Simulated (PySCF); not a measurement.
## Electronic structure of BiS (charge −1, triplet) in real space

```xyz
2

Bi    0.0000    0.0000   -0.3216
S     0.0000    0.0000    2.1024
```

Core potentials replace the inner electrons of Bi.

The calculation used PySCF, PBE0/aug-cc-pVDZ(-PP), non-relativistic Hamiltonian with scalar-relativistic core potentials where named, at a bond length of 2.424 Å.

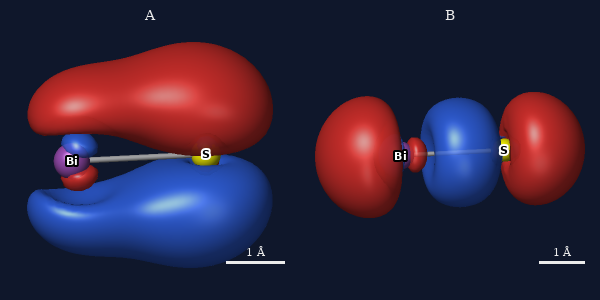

Figure 1. Two frontier β-spin orbitals, each drawn at the value that holds 80 % of its norm (red and blue are the two phases), in no order; of a degenerate pair one member is drawn.

Name the orbitals and rank them from lowest to highest energy.

Answer. Orbital B: σ, occupied in this spin, −2.57 eV; shared between the atoms (Bi 40 %, S 60 %).
Orbital A: π, occupied in this spin, −1.51 eV; mainly on S (80 %).

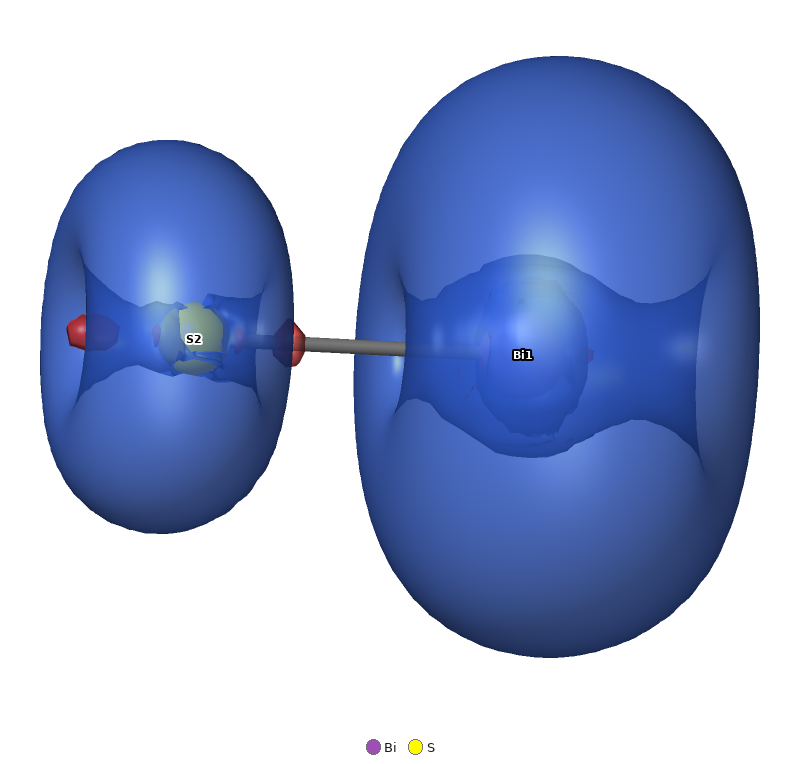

Figure 2. Isosurfaces of the spin density at +0.015 (blue) and −0.015 e/Å³ (red), seen from one side.

Describe the spin distribution.

Answer. The unpaired spin (2 electrons) lies mostly on Bi1 (about 1.6) and S2 (about 0.4), in electrons by Hirshfeld's partition.

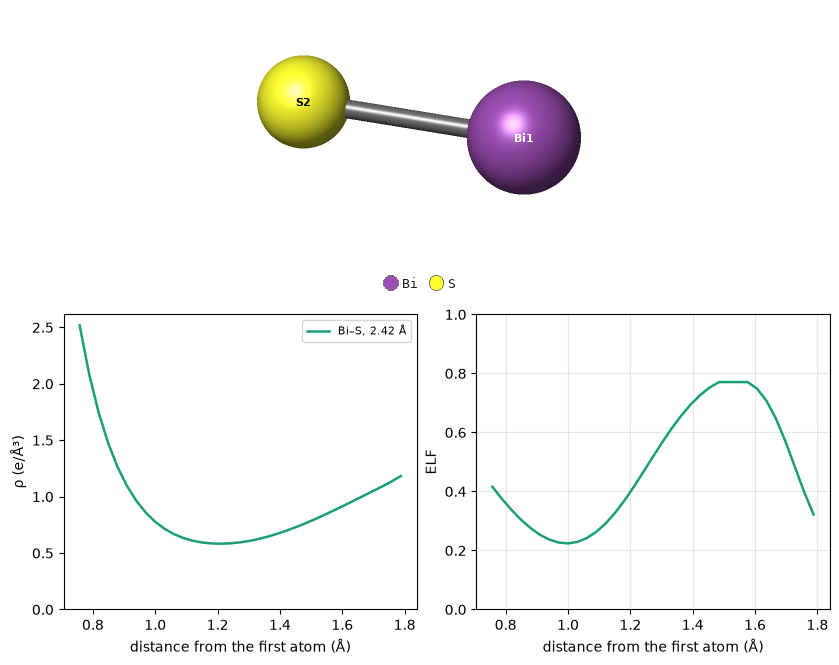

Figure 3. Electron density and ELF along straight lines between neighbouring atoms. The curves leave out the atomic cores. The structure is drawn too.

What can be read from the curves?

Answer. Bi–S (2.42 Å): ρ at the midpoint is about 0.58 e/Å³; the ELF peaks at about 0.75 in the valence shell of S, 0.9 Å from its nucleus, and drops to about 0.20 between the two atoms.
